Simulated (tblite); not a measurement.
```xyz
20
charge 0, multiplicity 1
C     2.7988    1.2154    1.3383
N     1.9964    0.3974    0.8522
Al    1.1523   -1.0363    0.1911
N    -0.6740   -0.1967   -0.2477
C    -0.4872    0.8666   -1.2175
C    -1.2705    0.3107    0.9742
C    -1.4967   -1.2535   -0.8098
H     3.4568    1.8421    0.7218
H     2.8918    1.3910    2.4183
H     0.6656   -2.1250    1.2009
H     1.5399   -1.5072   -1.2480
H     0.0389    0.4628   -2.0822
H    -1.4409    1.3001   -1.5384
H     0.1354    1.6427   -0.7760
H    -0.6374    1.0994    1.3766
H    -1.3098   -0.4963    1.7054
H    -2.2799    0.7018    0.8053
H    -0.9983   -1.6598   -1.6892
H    -2.4918   -0.8907   -1.0893
H    -1.5944   -2.0536   -0.0772
```

What structure does this define?

The molecule is C₄H₁₃AlN₂. As SMILES it reads `C=[N][AlH2-][N+](C)(C)C`. Among its groups: imine. Coordination, clear cases only: 1 C trigonal planar; 1 Al tetrahedral; 1 N tetrahedral; 3 C tetrahedral.

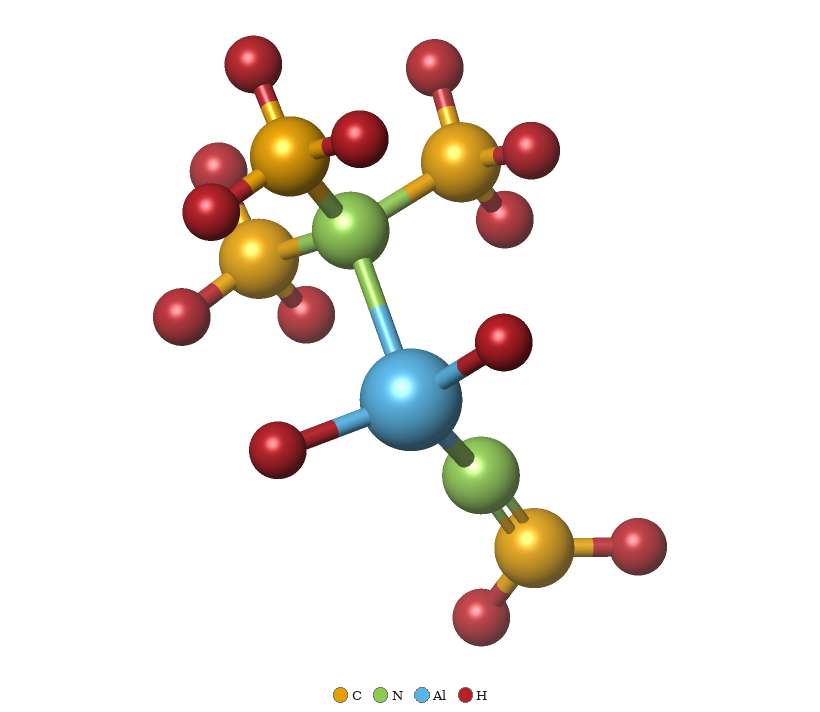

Figure made from data computed with tblite.

The GFN2-xTB harmonic vibrations run behind this (20 atoms in its input) took 1.3 s of wall time on one thread of Arm Neoverse N1, with a peak memory of 0.18 GiB. The host was shared with other jobs.
